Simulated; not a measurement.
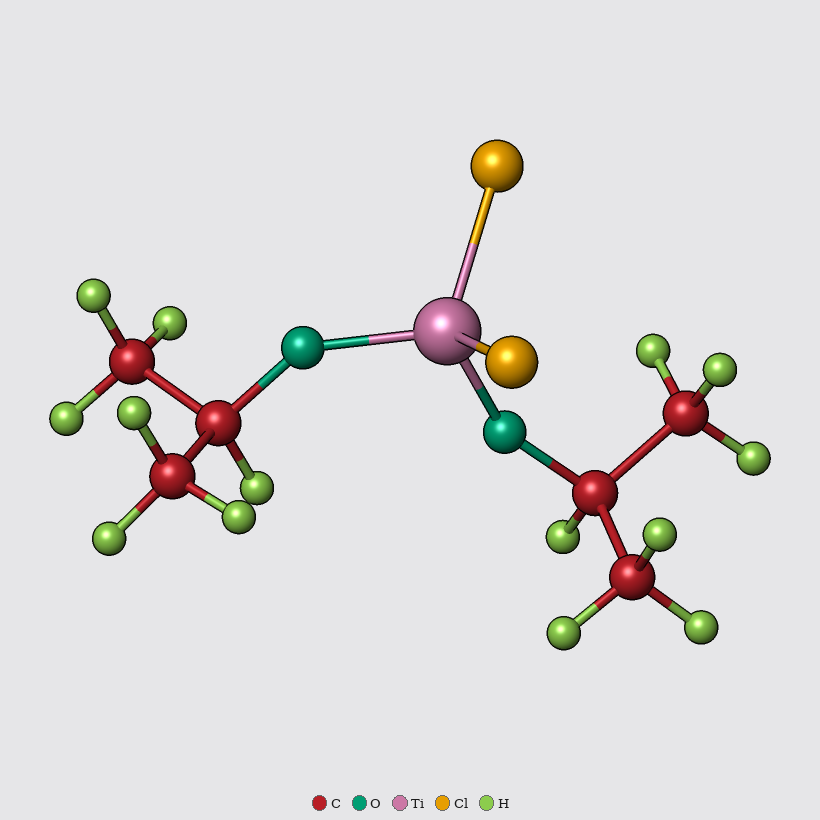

Simulated data, not a measurement (program: the program).

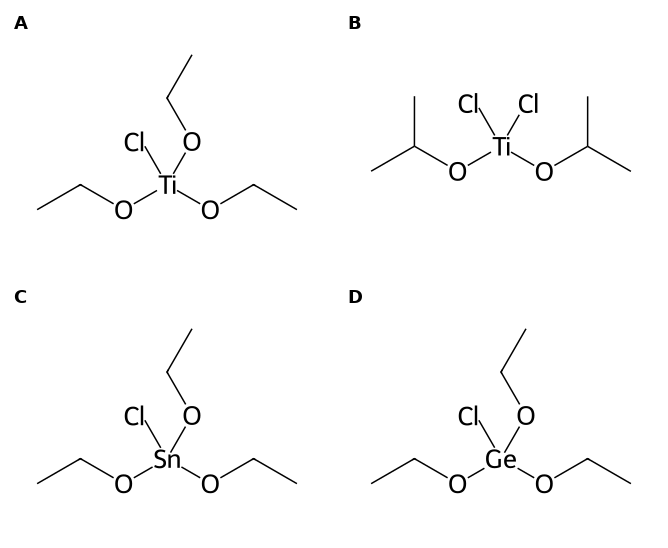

> Which structural formula matches the 3D model?

B, `CC(C)[O][Ti]([Cl])([Cl])[O]C(C)C`.

Timing: 4 timed runs behind this (inputs of 25 to 26 atoms) needed 13 to 61 s of wall time each, on one NVIDIA H100 GPU, with 11 threads of AMD EPYC 7R13. The hosts were shared, and the program was a development build.
